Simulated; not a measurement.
## Molecular dynamics of C2H7AlOSi (part 1 of 3)

System: C2H7AlOSi.
Method: RKS BHLYP/def2-SVP.

It belongs to a series of runs on one base structure; here: dynamics from the highest image of the converged band. Figures and captions count atoms from 1; the log counts them from 0 in places.

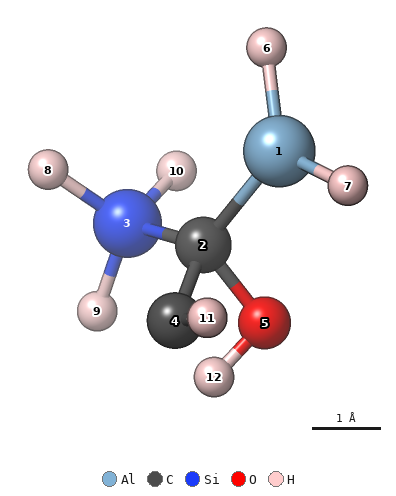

*The input geometry (ball-and-stick view, seen at a tilt; atoms are numbered from 1 in the order of the input). Sticks mark near contacts.*

The input
```yaml
crystal:
  periodic: [false, false, false]
  atoms:
    - { symbol: Al, position_ang: [1.120495, 0.950405, 1.31056] }
    - { symbol: C, position_ang: [0.127169, -0.110366, -0.024951] }
    - { symbol: Si, position_ang: [-1.660902, 0.224811, -0.52654] }
    - { symbol: C, position_ang: [0.587891, -1.519741, -0.169362] }
    - { symbol: O, position_ang: [1.045487, -0.22035, -1.165388] }
    - { symbol: H, position_ang: [0.376704, 1.980878, 2.239979] }
    - { symbol: H, position_ang: [2.656009, 0.639106, 1.440128] }
    - { symbol: H, position_ang: [-2.543406, -0.187057, 0.591636] }
    - { symbol: H, position_ang: [-1.986497, -0.542676, -1.750175] }
    - { symbol: H, position_ang: [-1.868576, 1.671291, -0.786516] }
    - { symbol: H, position_ang: [1.497615, -1.739512, 0.403447] }
    - { symbol: H, position_ang: [0.724913, -1.20199, -1.52882] }
basis:
  gaussian: { orbitals: def2-SVP }
hamiltonian:
  xc: { name: BHLYP }
md:
  timestep: 0.5
  n_steps: 200
  ensemble: nve
  temperature: 300.0
  initial_velocities: maxwell_boltzmann
  seed: 11188
```

Machine: 2 threads of Intel Xeon (Granite Rapids), 16 GiB of memory available, shared host.

Launched with:
```bash
dft run input.yaml --threads 2 --pin off --max-ram 3072MiB --backend cpu --events-out ev --progress --plain --runs-dir out
```

Output
```
Engine: dft, x86_64-unknown-linux-gnu
Functional definition: BHLYP
  parameter a = 0.5
  exchange = (1 - a)*b88_x + a*exact_x
  correlation = lyp_c
1207 factors; integrals over basis functions are off by at most 5.9e-4 eV
mean field evaluation 1: about -18691.7175 eV, gradient 2.8e1 eV
mean field evaluation 2: about -18692.2891 eV, gradient 2.5e1 eV
mean field evaluation 4: about -18693.7063 eV, gradient 3.1e0 eV
mean field evaluation 8: about -18693.7713 eV, gradient 1.3e-1 eV
mean field evaluation 16: about -18693.7714 eV, gradient 7.2e-5 eV
mean field -18693.77143143 eV, -686.9834290118 hartree, gradient 1.9e-5 eV, S^2 0.000000; 0 other end points of the search recorded, 0 dependent functions left out
the calculation of the forces begins
reference -18693.77163241 eV, -686.9834363977 hartree; 27, 27 occupied and 86, 86 virtual orbitals, 1207 factors
md step     0: t =     0.00 fs  T =   300.0 K  F+E_penalty+E_count = -18693.77143143 eV  E_kin = 0.387780 eV  conserved = -18693.38365144 eV  (29 SCF iters)
these checks for a lower state are left out or cut short: starts, cluster_reference, orbital_swaps, neighbouring_geometries, increment
1207 factors; integrals over basis functions are off by at most 6.0e-4 eV
mean field -18693.76636522 eV, -686.9832428320 hartree, gradient 8.5e-6 eV, S^2 0.000000; 0 other end points of the search recorded, 0 dependent functions left out
the calculation of the forces begins
reference -18693.76656641 eV, -686.9832502253 hartree; 27, 27 occupied and 86, 86 virtual orbitals, 1207 factors
md step     1: t =     0.50 fs  T =   296.1 K  F+E_penalty+E_count = -18693.76636522 eV  E_kin = 0.382753 eV  conserved = -18693.38361239 eV  (34 SCF iters)
[... from here on the SCF iterations and repeated set-up lines of each step are left out, up to the last step ...]
md step     2: t =     1.00 fs  T =   285.1 K  F+E_penalty+E_count = -18693.75194565 eV  E_kin = 0.368475 eV  conserved = -18693.38347074 eV  (34 SCF iters)
md step     3: t =     1.50 fs  T =   268.6 K  F+E_penalty+E_count = -18693.73045305 eV  E_kin = 0.347197 eV  conserved = -18693.38325561 eV  (34 SCF iters)
md step     4: t =     2.00 fs  T =   249.3 K  F+E_penalty+E_count = -18693.70529958 eV  E_kin = 0.322281 eV  conserved = -18693.38301899 eV  (26 SCF iters)
md step     5: t =     2.50 fs  T =   230.1 K  F+E_penalty+E_count = -18693.68021690 eV  E_kin = 0.297398 eV  conserved = -18693.38281919 eV  (27 SCF iters)
md step     6: t =     3.00 fs  T =   213.3 K  F+E_penalty+E_count = -18693.65835679 eV  E_kin = 0.275658 eV  conserved = -18693.38269904 eV  (27 SCF iters)
md step     7: t =     3.50 fs  T =   200.3 K  F+E_penalty+E_count = -18693.64163468 eV  E_kin = 0.258966 eV  conserved = -18693.38266904 eV  (27 SCF iters)
md step     8: t =     4.00 fs  T =   191.7 K  F+E_penalty+E_count = -18693.63055567 eV  E_kin = 0.247847 eV  conserved = -18693.38270823 eV  (28 SCF iters)
md step     9: t =     4.50 fs  T =   187.0 K  F+E_penalty+E_count = -18693.62453444 eV  E_kin = 0.241759 eV  conserved = -18693.38277558 eV  (28 SCF iters)
md step    10: t =     5.00 fs  T =   185.4 K  F+E_penalty+E_count = -18693.62252496 eV  E_kin = 0.239698 eV  conserved = -18693.38282730 eV  (27 SCF iters)
md step    11: t =     5.50 fs  T =   186.3 K  F+E_penalty+E_count = -18693.62369500 eV  E_kin = 0.240863 eV  conserved = -18693.38283241 eV  (28 SCF iters)
md step    12: t =     6.00 fs  T =   189.7 K  F+E_penalty+E_count = -18693.62793140 eV  E_kin = 0.245157 eV  conserved = -18693.38277439 eV  (34 SCF iters)
md step    13: t =     6.50 fs  T =   196.1 K  F+E_penalty+E_count = -18693.63610707 eV  E_kin = 0.253456 eV  conserved = -18693.38265079 eV  (34 SCF iters)
md step    14: t =     7.00 fs  T =   207.1 K  F+E_penalty+E_count = -18693.65013513 eV  E_kin = 0.267669 eV  conserved = -18693.38246644 eV  (33 SCF iters)
md step    15: t =     7.50 fs  T =   224.9 K  F+E_penalty+E_count = -18693.67290518 eV  E_kin = 0.290676 eV  conserved = -18693.38222883 eV  (33 SCF iters)
md step    16: t =     8.00 fs  T =   252.4 K  F+E_penalty+E_count = -18693.70818644 eV  E_kin = 0.326241 eV  conserved = -18693.38194556 eV  (34 SCF iters)
md step    17: t =     8.50 fs  T =   293.1 K  F+E_penalty+E_count = -18693.76053894 eV  E_kin = 0.378912 eV  conserved = -18693.38162678 eV  (34 SCF iters)
md step    18: t =     9.00 fs  T =   351.1 K  F+E_penalty+E_count = -18693.83519341 eV  E_kin = 0.453896 eV  conserved = -18693.38129761 eV  (30 SCF iters)
md step    19: t =     9.50 fs  T =   430.7 K  F+E_penalty+E_count = -18693.93775256 eV  E_kin = 0.556741 eV  conserved = -18693.38101189 eV  (34 SCF iters)
md step    20: t =    10.00 fs  T =   535.9 K  F+E_penalty+E_count = -18694.07350746 eV  E_kin = 0.692650 eV  conserved = -18693.38085745 eV  (33 SCF iters)
md step    21: t =    10.50 fs  T =   669.4 K  F+E_penalty+E_count = -18694.24625303 eV  E_kin = 0.865313 eV  conserved = -18693.38093958 eV  (34 SCF iters)
md step    22: t =    11.00 fs  T =   832.1 K  F+E_penalty+E_count = -18694.45682841 eV  E_kin = 1.075513 eV  conserved = -18693.38131519 eV  (33 SCF iters)
md step    23: t =    11.50 fs  T =  1021.4 K  F+E_penalty+E_count = -18694.70214827 eV  E_kin = 1.320209 eV  conserved = -18693.38193880 eV  (33 SCF iters)
md step    24: t =    12.00 fs  T =  1232.2 K  F+E_penalty+E_count = -18694.97540872 eV  E_kin = 1.592696 eV  conserved = -18693.38271242 eV  (33 SCF iters)
md step    25: t =    12.50 fs  T =  1456.9 K  F+E_penalty+E_count = -18695.26688463 eV  E_kin = 1.883215 eV  conserved = -18693.38366985 eV  (32 SCF iters)
md step    26: t =    13.00 fs  T =  1685.2 K  F+E_penalty+E_count = -18695.56332479 eV  E_kin = 2.178279 eV  conserved = -18693.38504559 eV  (33 SCF iters)
md step    27: t =    13.50 fs  T =  1902.0 K  F+E_penalty+E_count = -18695.84552701 eV  E_kin = 2.458565 eV  conserved = -18693.38696205 eV  (33 SCF iters)
md step    28: t =    14.00 fs  T =  2087.9 K  F+E_penalty+E_count = -18696.08788811 eV  E_kin = 2.698831 eV  conserved = -18693.38905677 eV  (32 SCF iters)
md step    29: t =    14.50 fs  T =  2222.8 K  F+E_penalty+E_count = -18696.26387324 eV  E_kin = 2.873241 eV  conserved = -18693.39063184 eV  (33 SCF iters)
md step    30: t =    15.00 fs  T =  2293.0 K  F+E_penalty+E_count = -18696.35511814 eV  E_kin = 2.963938 eV  conserved = -18693.39118053 eV  (33 SCF iters)
md step    31: t =    15.50 fs  T =  2295.3 K  F+E_penalty+E_count = -18696.35760744 eV  E_kin = 2.966922 eV  conserved = -18693.39068589 eV  (33 SCF iters)
md step    32: t =    16.00 fs  T =  2237.3 K  F+E_penalty+E_count = -18696.28139693 eV  E_kin = 2.891910 eV  conserved = -18693.38948651 eV  (32 SCF iters)
md step    33: t =    16.50 fs  T =  2133.5 K  F+E_penalty+E_count = -18696.14572024 eV  E_kin = 2.757716 eV  conserved = -18693.38800473 eV  (32 SCF iters)
md step    34: t =    17.00 fs  T =  2001.0 K  F+E_penalty+E_count = -18695.97311956 eV  E_kin = 2.586553 eV  conserved = -18693.38656693 eV  (33 SCF iters)
md step    35: t =    17.50 fs  T =  1856.4 K  F+E_penalty+E_count = -18695.78492834 eV  E_kin = 2.399563 eV  conserved = -18693.38536549 eV  (32 SCF iters)
md step    36: t =    18.00 fs  T =  1713.0 K  F+E_penalty+E_count = -18695.59865674 eV  E_kin = 2.214178 eV  conserved = -18693.38447825 eV  (32 SCF iters)
md step    37: t =    18.50 fs  T =  1580.6 K  F+E_penalty+E_count = -18695.42698028 eV  E_kin = 2.043074 eV  conserved = -18693.38390624 eV  (29 SCF iters)
md step    38: t =    19.00 fs  T =  1465.4 K  F+E_penalty+E_count = -18695.27780856 eV  E_kin = 1.894201 eV  conserved = -18693.38360766 eV  (33 SCF iters)
md step    39: t =    19.50 fs  T =  1370.5 K  F+E_penalty+E_count = -18695.15498027 eV  E_kin = 1.771463 eV  conserved = -18693.38351703 eV  (32 SCF iters)
md step    40: t =    20.00 fs  T =  1296.4 K  F+E_penalty+E_count = -18695.05929499 eV  E_kin = 1.675736 eV  conserved = -18693.38355883 eV  (32 SCF iters)
md step    41: t =    20.50 fs  T =  1242.5 K  F+E_penalty+E_count = -18694.98969725 eV  E_kin = 1.606040 eV  conserved = -18693.38365746 eV  (34 SCF iters)
md step    42: t =    21.00 fs  T =  1207.4 K  F+E_penalty+E_count = -18694.94447344 eV  E_kin = 1.560729 eV  conserved = -18693.38374453 eV  (34 SCF iters)
md step    43: t =    21.50 fs  T =  1190.3 K  F+E_penalty+E_count = -18694.92230093 eV  E_kin = 1.538522 eV  conserved = -18693.38377893 eV  (34 SCF iters)
md step    44: t =    22.00 fs  T =  1190.7 K  F+E_penalty+E_count = -18694.92286913 eV  E_kin = 1.539095 eV  conserved = -18693.38377382 eV  (33 SCF iters)
md step    45: t =    22.50 fs  T =  1209.0 K  F+E_penalty+E_count = -18694.94664546 eV  E_kin = 1.562812 eV  conserved = -18693.38383332 eV  (33 SCF iters)
md step    46: t =    23.00 fs  T =  1244.8 K  F+E_penalty+E_count = -18694.99325101 eV  E_kin = 1.609064 eV  conserved = -18693.38418725 eV  (33 SCF iters)
md step    47: t =    23.50 fs  T =  1294.2 K  F+E_penalty+E_count = -18695.05804389 eV  E_kin = 1.672854 eV  conserved = -18693.38518975 eV  (32 SCF iters)
md step    48: t =    24.00 fs  T =  1346.0 K  F+E_penalty+E_count = -18695.12710969 eV  E_kin = 1.739877 eV  conserved = -18693.38723235 eV  (31 SCF iters)
md step    49: t =    24.50 fs  T =  1378.5 K  F+E_penalty+E_count = -18695.17229496 eV  E_kin = 1.781860 eV  conserved = -18693.39043474 eV  (31 SCF iters)
md step    50: t =    25.00 fs  T =  1359.6 K  F+E_penalty+E_count = -18695.15131950 eV  E_kin = 1.757418 eV  conserved = -18693.39390100 eV  (31 SCF iters)
md step    51: t =    25.50 fs  T =  1260.4 K  F+E_penalty+E_count = -18695.02386886 eV  E_kin = 1.629151 eV  conserved = -18693.39471793 eV  (31 SCF iters)
md step    52: t =    26.00 fs  T =  1087.9 K  F+E_penalty+E_count = -18694.79516104 eV  E_kin = 1.406263 eV  conserved = -18693.38889779 eV  (31 SCF iters)
md step    53: t =    26.50 fs  T =   919.3 K  F+E_penalty+E_count = -18694.56607238 eV  E_kin = 1.188319 eV  conserved = -18693.37775383 eV  (31 SCF iters)
md step    54: t =    27.00 fs  T =   873.1 K  F+E_penalty+E_count = -18694.50117272 eV  E_kin = 1.128580 eV  conserved = -18693.37259309 eV  (31 SCF iters)
md step    55: t =    27.50 fs  T =   999.0 K  F+E_penalty+E_count = -18694.67198991 eV  E_kin = 1.291345 eV  conserved = -18693.38064494 eV  (31 SCF iters)
md step    56: t =    28.00 fs  T =  1216.8 K  F+E_penalty+E_count = -18694.96522456 eV  E_kin = 1.572854 eV  conserved = -18693.39237097 eV  (27 SCF iters)
md step    57: t =    28.50 fs  T =  1400.0 K  F+E_penalty+E_count = -18695.20688846 eV  E_kin = 1.809667 eV  conserved = -18693.39722143 eV  (31 SCF iters)
md step    58: t =    29.00 fs  T =  1481.7 K  F+E_penalty+E_count = -18695.31053165 eV  E_kin = 1.915207 eV  conserved = -18693.39532427 eV  (31 SCF iters)
md step    59: t =    29.50 fs  T =  1467.6 K  F+E_penalty+E_count = -18695.28812352 eV  E_kin = 1.896999 eV  conserved = -18693.39112474 eV  (31 SCF iters)
md step    60: t =    30.00 fs  T =  1395.9 K  F+E_penalty+E_count = -18695.19181260 eV  E_kin = 1.804366 eV  conserved = -18693.38744672 eV  (31 SCF iters)
md step    61: t =    30.50 fs  T =  1304.6 K  F+E_penalty+E_count = -18695.07135343 eV  E_kin = 1.686324 eV  conserved = -18693.38502961 eV  (31 SCF iters)
md step    62: t =    31.00 fs  T =  1220.0 K  F+E_penalty+E_count = -18694.96064724 eV  E_kin = 1.576989 eV  conserved = -18693.38365820 eV  (31 SCF iters)
md step    63: t =    31.50 fs  T =  1157.6 K  F+E_penalty+E_count = -18694.87928217 eV  E_kin = 1.496352 eV  conserved = -18693.38293036 eV  (31 SCF iters)
md step    64: t =    32.00 fs  T =  1125.8 K  F+E_penalty+E_count = -18694.83772099 eV  E_kin = 1.455168 eV  conserved = -18693.38255261 eV  (31 SCF iters)
md step    65: t =    32.50 fs  T =  1128.7 K  F+E_penalty+E_count = -18694.84130950 eV  E_kin = 1.458905 eV  conserved = -18693.38240463 eV  (32 SCF iters)
md step    66: t =    33.00 fs  T =  1167.8 K  F+E_penalty+E_count = -18694.89194341 eV  E_kin = 1.509451 eV  conserved = -18693.38249239 eV  (31 SCF iters)
md step    67: t =    33.50 fs  T =  1241.8 K  F+E_penalty+E_count = -18694.98800329 eV  E_kin = 1.605155 eV  conserved = -18693.38284784 eV  (31 SCF iters)
md step    68: t =    34.00 fs  T =  1346.5 K  F+E_penalty+E_count = -18695.12396710 eV  E_kin = 1.740524 eV  conserved = -18693.38344311 eV  (32 SCF iters)
md step    69: t =    34.50 fs  T =  1475.1 K  F+E_penalty+E_count = -18695.29089771 eV  E_kin = 1.906712 eV  conserved = -18693.38418552 eV  (33 SCF iters)
md step    70: t =    35.00 fs  T =  1619.1 K  F+E_penalty+E_count = -18695.47787267 eV  E_kin = 2.092886 eV  conserved = -18693.38498716 eV  (32 SCF iters)
md step    71: t =    35.50 fs  T =  1769.7 K  F+E_penalty+E_count = -18695.67331203 eV  E_kin = 2.287460 eV  conserved = -18693.38585164 eV  (32 SCF iters)
md step    72: t =    36.00 fs  T =  1917.1 K  F+E_penalty+E_count = -18695.86496648 eV  E_kin = 2.478065 eV  conserved = -18693.38690178 eV  (33 SCF iters)
md step    73: t =    36.50 fs  T =  2050.0 K  F+E_penalty+E_count = -18696.03816000 eV  E_kin = 2.649836 eV  conserved = -18693.38832444 eV  (33 SCF iters)
md step    74: t =    37.00 fs  T =  2153.0 K  F+E_penalty+E_count = -18696.17312107 eV  E_kin = 2.782905 eV  conserved = -18693.39021634 eV  (29 SCF iters)
md step    75: t =    37.50 fs  T =  2205.9 K  F+E_penalty+E_count = -18696.24364598 eV  E_kin = 2.851312 eV  conserved = -18693.39233354 eV  (33 SCF iters)
md step    76: t =    38.00 fs  T =  2187.0 K  F+E_penalty+E_count = -18696.22069881 eV  E_kin = 2.826884 eV  conserved = -18693.39381523 eV  (33 SCF iters)
md step    77: t =    38.50 fs  T =  2082.1 K  F+E_penalty+E_count = -18696.08456864 eV  E_kin = 2.691297 eV  conserved = -18693.39327176 eV  (33 SCF iters)
md step    78: t =    39.00 fs  T =  1898.3 K  F+E_penalty+E_count = -18695.84367248 eV  E_kin = 2.453796 eV  conserved = -18693.38987693 eV  (33 SCF iters)
md step    79: t =    39.50 fs  T =  1670.9 K  F+E_penalty+E_count = -18695.54486545 eV  E_kin = 2.159859 eV  conserved = -18693.38500659 eV  (32 SCF iters)
md step    80: t =    40.00 fs  T =  1448.9 K  F+E_penalty+E_count = -18695.25469231 eV  E_kin = 1.872904 eV  conserved = -18693.38178850 eV  (32 SCF iters)
md step    81: t =    40.50 fs  T =  1266.4 K  F+E_penalty+E_count = -18695.01865693 eV  E_kin = 1.636950 eV  conserved = -18693.38170654 eV  (33 SCF iters)
md step    82: t =    41.00 fs  T =  1127.7 K  F+E_penalty+E_count = -18694.84079044 eV  E_kin = 1.457663 eV  conserved = -18693.38312759 eV  (33 SCF iters)
md step    83: t =    41.50 fs  T =  1020.4 K  F+E_penalty+E_count = -18694.70295098 eV  E_kin = 1.319011 eV  conserved = -18693.38393968 eV  (33 SCF iters)
md step    84: t =    42.00 fs  T =   935.6 K  F+E_penalty+E_count = -18694.59301459 eV  E_kin = 1.209379 eV  conserved = -18693.38363591 eV  (33 SCF iters)
md step    85: t =    42.50 fs  T =   874.9 K  F+E_penalty+E_count = -18694.51371096 eV  E_kin = 1.130916 eV  conserved = -18693.38279543 eV  (32 SCF iters)
md step    86: t =    43.00 fs  T =   846.2 K  F+E_penalty+E_count = -18694.47588136 eV  E_kin = 1.093825 eV  conserved = -18693.38205627 eV  (32 SCF iters)
md step    87: t =    43.50 fs  T =   857.0 K  F+E_penalty+E_count = -18694.48948941 eV  E_kin = 1.107710 eV  conserved = -18693.38177948 eV  (33 SCF iters)
md step    88: t =    44.00 fs  T =   909.8 K  F+E_penalty+E_count = -18694.55804995 eV  E_kin = 1.175965 eV  conserved = -18693.38208531 eV  (34 SCF iters)
md step    89: t =    44.50 fs  T =  1000.9 K  F+E_penalty+E_count = -18694.67669435 eV  E_kin = 1.293803 eV  conserved = -18693.38289093 eV  (34 SCF iters)
md step    90: t =    45.00 fs  T =  1121.4 K  F+E_penalty+E_count = -18694.83346904 eV  E_kin = 1.449532 eV  conserved = -18693.38393669 eV  (34 SCF iters)
```

Run time: the BHLYP/def2-SVP dynamics run behind this (12 atoms in its input) took 5.9 min on 2 threads of Intel Xeon 6975P-C (Granite Rapids). The machine was shared, so the time is rough. The program was a development build.
